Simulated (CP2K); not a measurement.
# Core excitations of vinylpyrazine

Wanted: line positions and strengths at the C K edge of vinylpyrazine.

Program: CP2K 2026.2. Level of theory: linear-response TDDFT with core-valence separation, all-electron GAPW. Results are calculated unless marked as measured.

## (1) Starting point

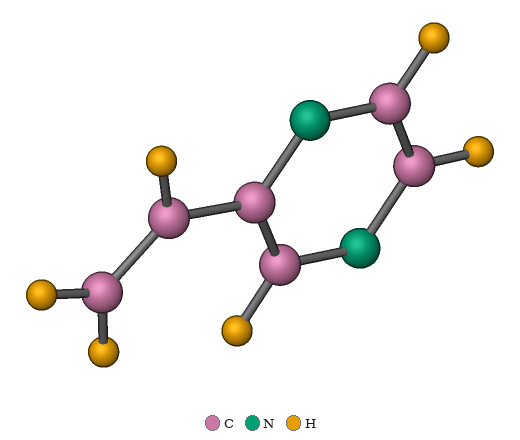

Start, viewed from a free direction; carbon pink, nitrogen teal, hydrogen orange.

Bond lengths: C1–C2 1.340 Å, C2–C3 1.467 Å, C3–C4 1.393 Å, C4–N5 1.359 Å, N5–C6 1.350 Å, C6–C7 1.383 Å, C3–N8 1.357 Å, C7–N8 1.354 Å, C1–H9 1.084 Å, C1–H10 1.087 Å, C2–H11 1.089 Å, C4–H12 1.083 Å, C6–H13 1.084 Å, C7–H14 1.084 Å. Angles: C1–C2–C3 127.4°, C1–C2–H11 118.7°, C3–C2–H11 113.9°, C2–C1–H9 123.6°, C2–C1–H10 119.8°, H9–C1–H10 116.6°, C2–C3–C4 124.9°, C2–C3–N8 114.5°, C4–C3–N8 120.6°, C3–C4–N5 123.3°, C3–C4–H12 122.1°, N5–C4–H12 114.5°, C4–N5–C6 115.1°, N5–C6–C7 122.2°.

## (2) Geometry

The start structure is a rough guess, built from the bonding pattern.

Contents of run.inp:

```
&GLOBAL
  PROJECT mol
  RUN_TYPE GEO_OPT
  PRINT_LEVEL LOW
  PREFERRED_DIAG_LIBRARY SCALAPACK
&END GLOBAL
&MOTION
  &GEO_OPT
    OPTIMIZER BFGS
    MAX_ITER 60
    MAX_FORCE 6.0E-4
    MAX_DR 6.0E-3
    RMS_DR 3.0E-3
  &END GEO_OPT
&END MOTION
&FORCE_EVAL
  &DFT
    BASIS_SET_FILE_NAME BASIS_MOLOPT_UZH
    POTENTIAL_FILE_NAME POTENTIAL_UZH
    CHARGE 0
    &MGRID
      CUTOFF 320
      REL_CUTOFF 40
    &END MGRID
    &SCF
      EPS_SCF 1.0E-6
      MAX_SCF 60
    &END SCF
    &XC
      &XC_FUNCTIONAL PBE
      &END XC_FUNCTIONAL
    &END XC
  &END DFT
  &SUBSYS
    &CELL
      ABC 15 15 15
      PERIODIC XYZ
    &END CELL
    &TOPOLOGY
      &CENTER_COORDINATES
      &END CENTER_COORDINATES
    &END TOPOLOGY
    &COORD
      C    -2.671900   -0.306500   -0.205500
      C    -1.648000    0.131300    0.540300
      C    -0.219500    0.083100    0.208600
      C     0.307300   -0.441700   -0.969600
      N     1.637600   -0.470600   -1.245100
      C     2.431500    0.051500   -0.286400
      C     1.922400    0.575900    0.888000
      N     0.596500    0.603200    1.159600
      H    -2.551100   -0.765100   -1.180000
      H    -3.689300   -0.208400    0.163500
      H    -1.861200    0.580000    1.508900
      H    -0.321700   -0.862800   -1.744600
      H     3.496400    0.037600   -0.487900
      H     2.571000    0.992400    1.650200
    &END COORD
    &KIND C
      BASIS_SET TZV2P-MOLOPT-PBE-GTH-q4
      POTENTIAL GTH-PBE-q4
    &END KIND
    &KIND N
      BASIS_SET TZV2P-MOLOPT-PBE-GTH-q5
      POTENTIAL GTH-PBE-q5
    &END KIND
    &KIND H
      BASIS_SET TZV2P-MOLOPT-PBE-GTH-q1
      POTENTIAL GTH-PBE-q1
    &END KIND
  &END SUBSYS
&END FORCE_EVAL
```

Started as:

```console
OMP_NUM_THREADS=2 cp2k.psmp -i run.inp -o run.out
```

Numbers of over 12 decimals in the logs are rounded to 6 here.

The program printed:

```text
 [... set-up and first SCF ...]
    18 DIIS/Diag.  0.43E-06    1.7     0.00000059       -57.5366871040 -5.39E-12
  *** SCF run converged in    18 steps ***
  Electronic density on regular grids:        -39.9999999999        0.0000000001
  Core density on regular grids:               39.9999999972       -0.0000000028
  Total charge density on r-space grids:       -0.0000000027
  Total charge density g-space grids:          -0.0000000027
  Overlap energy of the core charge distribution:               3.75973e-06
[...]
Total charge density on r-space grids:       -0.0000000027
  Total charge density g-space grids:          -0.0000000027
  Overlap energy of the core charge distribution:               3.258e-06
  Self energy of the core charge distribution:               -138.123142
  Core Hamiltonian energy:                                     42.420803
  Hartree energy:                                              55.721707
  Exchange-correlation energy:                                -17.557233
  Total energy:                                               -57.537862
 ENERGY| Total FORCE_EVAL ( QS ) energy [hartree]            -57.537862
```

The job ended after 3 min (2 threads of Arm Neoverse V2, shared host; peak memory 1.6 GiB; 5 min of CPU time).

The optimisation converged. Bond lengths (Å): C1–C2 1.343, C2–C3 1.469, C3–C4 1.412, C3–N8 1.355, C4–N5 1.339, N5–C6 1.346, C6–C7 1.397, C7–N8 1.340, C–H 1.089 to 1.093.

## (3) C K edge, PBEh(45%), aug-cc-pVDZ

One atom of each bonding pattern is excited: C1 (bonded to C and 2 H), C2 (bonded to 2 C and H), C3 (bonded to 2 C and N), C4 (bonded to C, N and H), C6 (bonded to C, N and H) and C7 (bonded to C, N and H).

Contents of run.inp:

```
&GLOBAL
  PROJECT mol
  RUN_TYPE ENERGY
  PRINT_LEVEL LOW
  PREFERRED_DIAG_LIBRARY SCALAPACK
&END GLOBAL
&FORCE_EVAL
  &DFT
    BASIS_SET_FILE_NAME EMSL_BASIS_SETS
    POTENTIAL_FILE_NAME POTENTIAL
    AUTO_BASIS RI_XAS MEDIUM
    CHARGE 0
    &MGRID
      CUTOFF 300
      REL_CUTOFF 50
      NGRIDS 5
    &END MGRID
    &QS
      METHOD GAPW
    &END QS
    &POISSON
      PERIODIC NONE
      PSOLVER WAVELET
    &END POISSON
    &SCF
      SCF_GUESS ATOMIC
      EPS_SCF 1.0E-07
      MAX_SCF 60
    &END SCF
    &XC
      &XC_FUNCTIONAL
        &HYB_GGA_XC_PBEH
          _BETA 0.45
        &END HYB_GGA_XC_PBEH
      &END XC_FUNCTIONAL
      &HF
        FRACTION 0.45
        &MEMORY
          MAX_MEMORY 4800
        &END MEMORY
      &END HF
    &END XC
    &XAS_TDP
      &DONOR_STATES
        DEFINE_EXCITED BY_INDEX
        ATOM_LIST 1 2 3 4 6 7
        STATE_TYPES 1s 1s 1s 1s 1s 1s
        N_SEARCH 8
        LOCALIZE
      &END DONOR_STATES
      TAMM_DANCOFF T
      N_EXCITED 30
      GRID C 150 200
      &KERNEL
        RI_REGION 3
        &XC_FUNCTIONAL
          &HYB_GGA_XC_PBEH
            _BETA 0.45
          &END HYB_GGA_XC_PBEH
        &END XC_FUNCTIONAL
        &EXACT_EXCHANGE
          FRACTION 0.45
        &END EXACT_EXCHANGE
      &END KERNEL
    &END XAS_TDP
    &LOCALIZE
    &END LOCALIZE
  &END DFT
  &SUBSYS
    &CELL
      ABC 16 16 16
      PERIODIC NONE
    &END CELL
    &TOPOLOGY
      &CENTER_COORDINATES
      &END CENTER_COORDINATES
    &END TOPOLOGY
    &COORD
      C    -2.675230   -0.306680   -0.208727
      C    -1.651403    0.134293    0.540678
      C    -0.218238    0.090722    0.219450
      C     0.314376   -0.447342   -0.972494
      N     1.625937   -0.476788   -1.240091
      C     2.428610    0.045731   -0.293980
      C     1.919352    0.581856    0.891066
      N     0.607297    0.611425    1.159247
      H    -2.544202   -0.768226   -1.187632
      H    -3.698640   -0.214816    0.153324
      H    -1.852586    0.584981    1.515273
      H    -0.340904   -0.867292   -1.738926
      H     3.502666    0.033677   -0.490214
      H     2.582965    0.998456    1.653025
    &END COORD
    &KIND C
      BASIS_SET aug-cc-pVDZ
      POTENTIAL ALL
    &END KIND
    &KIND N
      BASIS_SET aug-cc-pVDZ
      POTENTIAL ALL
    &END KIND
    &KIND H
      BASIS_SET aug-cc-pVDZ
      POTENTIAL ALL
    &END KIND
  &END SUBSYS
&END FORCE_EVAL
```

The program printed:

```text
[banner, memory and clock lines left out]
 [... set-up lines ...]
 [... banner ...]
 TOTAL NUMBERS AND MAXIMUM NUMBERS
  Total number of            - Atomic kinds:                                   3
                             - Atoms:                                         14
                             - Shell sets:                                    94
                             - Shells:                                       102
                             - Primitive Cartesian functions:                178
                             - Cartesian basis functions:                    254
                             - Spherical basis functions:                    238
  Maximum angular momentum of the orbital basis functions:                     2
 SCF PARAMETERS         Density guess:                                    ATOMIC
                        max_scf:                                              60
                        max_scf_history:                                       0
                        max_diis:                                              4
                        eps_scf:                                        1.00E-07
                        eps_scf_history:                                0.00E+00
                        eps_diis:                                       1.00E-01
                        eps_eigval:                                     1.00E-05
                        level_shift [a.u.]:                             0.000000
                        Mixing method:                           DIRECT_P_MIXING
                        No outer SCF
 Extrapolation method: initial_guess
 Number of electrons:                                                         56
 Number of occupied orbitals:                                                 28
 Number of molecular orbitals:                                                28
 Number of orbital functions:                                                238
 Number of independent orbital functions:                                    238
 SCF WAVEFUNCTION OPTIMIZATION
  Step     Update method      Time    Convergence         Total energy    Change
     1 P_Mix/Diag. 0.40E+00   26.5     2.88690713      -343.8149197511 -3.44E+02
     2 P_Mix/Diag. 0.40E+00    6.1     1.58618168      -342.5476685744  1.27E+00
     3 P_Mix/Diag. 0.40E+00    6.2     0.94287084      -341.9699922160  5.78E-01
     4 P_Mix/Diag. 0.40E+00    6.1     0.56207790      -341.6927636624  2.77E-01
     5 P_Mix/Diag. 0.40E+00    6.1     0.33432433      -341.5522654057  1.40E-01
     6 P_Mix/Diag. 0.40E+00    6.1     0.19818603      -341.4775725461  7.47E-02
     7 P_Mix/Diag. 0.40E+00    6.0     0.11700252      -341.4363388873  4.12E-02
     8 P_Mix/Diag. 0.40E+00    6.1     0.06874476      -341.4129412530  2.34E-02
     9 DIIS/Diag.  0.12E-02    6.1     0.05629288      -341.3994091911  1.35E-02
    10 DIIS/Diag.  0.79E-04    6.0     0.00016498      -341.3798963680  1.95E-02
    11 DIIS/Diag.  0.34E-04    6.0     0.00013528      -341.3798964069 -3.89E-08
    12 DIIS/Diag.  0.36E-04    6.0     0.00006102      -341.3798964119 -5.07E-09
    13 DIIS/Diag.  0.30E-05    6.0     0.00000600      -341.3798964148 -2.89E-09
    14 DIIS/Diag.  0.10E-05    6.0     0.00000342      -341.3798964149 -2.72E-11
    15 DIIS/Diag.  0.74E-06    6.1     0.00000110      -341.3798964149 -2.96E-12
    16 DIIS/Diag.  0.39E-06    6.1     0.00000032      -341.3798964149 -5.68E-13
    17 DIIS/Diag.  0.69E-07    6.1     0.00000008      -341.3798964149  1.14E-13
  *** SCF run converged in    17 steps ***
  Electronic density on regular grids:        -41.0790222276       14.9209777724
  Core density on regular grids:               56.0000000000       -0.0000000000
  Hard and soft densities (Lebedev):         -301.7594093685     -286.8384311425
  Total Rho_soft + Rho1_hard - Rho1_soft      -56.0000004535
  Total charge density (r-space):              -0.0000004535
  Total Rho_soft + Rho0_soft (g-space):        -0.0000005311
  Overlap energy of the core charge distribution:               1.24953e-05
  Self energy of the core charge distribution:               -278.738477
  Core Hamiltonian energy:                                    -56.160817
  Hartree energy:                                             107.971892
  Exchange-correlation energy:                                -10.777814
  Hartree-Fock Exchange energy:                               -20.857813
  GAPW| Exc from hard and soft atomic rho1:                   -16.506967
  GAPW| local Eh = 1 center integrals:                        -66.309912
  Total energy:                                              -341.379896
  !===========================================================================!
  !                              XAS TDP                                      !
  !    Starting TDDFPT driven X-rays absorption spectroscopy calculations     !
  !===========================================================================!
  # Create and initialize the XAS_TDP environment
 LOCALIZE| The spread relative to a set of orbitals is computed
 LOCALIZE| Orbitals to be localized: Those with index between          1 and        8
 LOCALIZE| Spread defined by the Berry phase operator
 LOCALIZE| Optimal unitary transformation generated by Jacobi algorithm
[...]
# Diagonalize localized MOs wrt the KS matrix in the subspace of each excited
    atom for better donor state identification.
  # Assign the relevant subset of the    8  lowest energy MOs to excited atoms
                    Associated    Associated        Distance to   MO spread (Ang^2)
  Spin  MO index    atom index     atom kind    MO center (Ang)   -w_i ln(|z_ij|^2)
     1         3             3             C          5.107E-05           2.757E-02
     1         4             4             C          6.068E-05           2.757E-02
     1         5             7             C          6.943E-05           2.757E-02
     1         6             6             C          6.520E-05           2.757E-02
     1         7             2             C          1.609E-05           2.757E-02
     1         8             1             C          2.692E-06           2.757E-02
  # Integrating the xc kernel on the atomic grids ...
      Excited atom, natoms in RI_REGION:
                 1                    7
                 2                    9
                 3                   11
                 4                    9
                 6                    8
                 7                    8
  # Computing the RI 3-center Coulomb integrals ...
  # Computing the RI 3-center Exchange integrals for batch    1(/   3) of 2 atoms of kind: C
  # Start of calculations for donor state of type 1s for atom   4 of kind C
    The following localized MO(s) have been associated with the donor state(s)
    based on the overlap with the components of a minimal STO basis:
                                             Spin   MO index     overlap(sum)
                                                1          4          0.98427
    The next best overlap for spin 1 is 0.00000 for MO with index    1
    Mulliken population analysis retricted to the associated MO(s) yields:
                                                  Spin  MO index     charge
                                                     1         4      0.983
    Calculations done:
    First singlet XAS excitation energy (eV):                281.461607
  # Start of calculations for donor state of type 1s for atom   7 of kind C
    The following localized MO(s) have been associated with the donor state(s)
    based on the overlap with the components of a minimal STO basis:
                                             Spin   MO index     overlap(sum)
                                                1          5          0.99140
    The next best overlap for spin 1 is 0.00000 for MO with index    1
    Mulliken population analysis retricted to the associated MO(s) yields:
                                                  Spin  MO index     charge
                                                     1         5      0.991
    Calculations done:
    First singlet XAS excitation energy (eV):                281.629421
  # Computing the RI 3-center Exchange integrals for batch    2(/   3) of 2 atoms of kind: C
  # Start of calculations for donor state of type 1s for atom   3 of kind C
    The following localized MO(s) have been associated with the donor state(s)
    based on the overlap with the components of a minimal STO basis:
                                             Spin   MO index     overlap(sum)
                                                1          3          0.98563
    The next best overlap for spin 1 is 0.00000 for MO with index    1
    Mulliken population analysis retricted to the associated MO(s) yields:
                                                  Spin  MO index     charge
                                                     1         3      0.985
    Calculations done:
    First singlet XAS excitation energy (eV):                281.740512
  # Start of calculations for donor state of type 1s for atom   6 of kind C
    The following localized MO(s) have been associated with the donor state(s)
    based on the overlap with the components of a minimal STO basis:
                                             Spin   MO index     overlap(sum)
                                                1          6          0.99112
    The next best overlap for spin 1 is 0.00000 for MO with index    1
    Mulliken population analysis retricted to the associated MO(s) yields:
                                                  Spin  MO index     charge
                                                     1         6      0.991
    Calculations done:
    First singlet XAS excitation energy (eV):                281.505226
  # Computing the RI 3-center Exchange integrals for batch    3(/   3) of 2 atoms of kind: C
  # Start of calculations for donor state of type 1s for atom   1 of kind C
    The following localized MO(s) have been associated with the donor state(s)
    based on the overlap with the components of a minimal STO basis:
                                             Spin   MO index     overlap(sum)
                                                1          8          0.98422
    The next best overlap for spin 1 is 0.00000 for MO with index    1
    Mulliken population analysis retricted to the associated MO(s) yields:
                                                  Spin  MO index     charge
                                                     1         8      0.983
    Calculations done:
    First singlet XAS excitation energy (eV):                280.477160
  # Start of calculations for donor state of type 1s for atom   2 of kind C
    The following localized MO(s) have been associated with the donor state(s)
    based on the overlap with the components of a minimal STO basis:
                                             Spin   MO index     overlap(sum)
                                                1          7          0.98401
    The next best overlap for spin 1 is 0.00000 for MO with index    1
    Mulliken population analysis retricted to the associated MO(s) yields:
                                                  Spin  MO index     charge
                                                     1         7      0.983
    Calculations done:
    First singlet XAS excitation energy (eV):                280.876360
  !===========================================================================!
  !     End of TDDFPT driven X-rays absorption spectroscopy calculations      !
  !===========================================================================!
 ENERGY| Total FORCE_EVAL ( QS ) energy [hartree]           -341.379896
```

Elapsed: 2.5 min, on 2 threads; peak memory 3.7 GiB.

238 basis functions. The leading line of an atom is its first one with 35 % of the strongest within 2.5 eV of its lowest line over the strength cut. The first lines with a strength over 0.0015, states within 0.01 eV together:

```
                     atom  energy (eV)  states  strength, one atom
 C1 (bonded to C and 2 H)       280.48       1              0.0485
                                284.37       1              0.0059
                                284.81       1              0.0194
                                285.32       1              0.0035
                                285.98       1              0.0065
                                286.32       1              0.0021
                                286.37       1              0.0034
 C2 (bonded to 2 C and H)       280.88       1              0.0415
                                283.38       1              0.0039
                                284.46       1              0.0126
                                284.73       1              0.0112
                                285.35       1              0.0030
                                286.44       1              0.0042
                                287.16       1              0.0060
 C3 (bonded to 2 C and N)       281.74       1              0.0474
                                285.72       1              0.0126
                                287.22       1              0.0020
                                287.48       1              0.0015
                                288.14       1              0.0043
                                288.37       1              0.0022
                                288.41       1              0.0037
C4 (bonded to C, N and H)       281.46       1              0.0529
                                285.55       1              0.0122
                                286.42       1              0.0031
                                287.13       1              0.0037
                                287.26       1              0.0016
                                287.38       1              0.0016
                                288.13       1              0.0040
C6 (bonded to C, N and H)       281.50       1              0.0508
                                283.28       1              0.0020
                                285.33       1              0.0124
                                286.25       1              0.0070
                                286.43       1              0.0025
                                286.97       1              0.0022
                                287.49       1              0.0028
C7 (bonded to C, N and H)       281.63       1              0.0523
                                283.13       1              0.0021
                                285.35       1              0.0127
                                286.26       1              0.0061
                                286.45       1              0.0030
                                286.97       1              0.0028
                                287.52       1              0.0026
```

On this uncorrected scale the thresholds (GW2X ionisation energy less its shift, from the run below) lie at C1 286.4, C2 286.5, C3 287.6, C4 287.4, C6 287.3 and C7 287.3 eV; lines above them are discretised continuum.

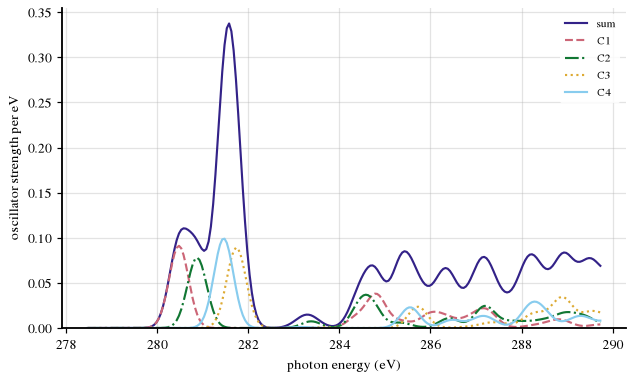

The C K spectrum of all atoms, Gaussian full width 0.5 eV.

(Continued in part 2 of 2.)

[Banner, clock and machine lines of the logs are left out without a mark of their own.]

[Logs are printed without paths, hosts, clocks, repeated set-up lines and the standing remarks that a program may print on its own settings, such as how far it seeks lower states.]

[Hosts, paths, dates, database ids (printed as entryN), source tags and the programs' standing remarks are cut or masked in the printed files.]
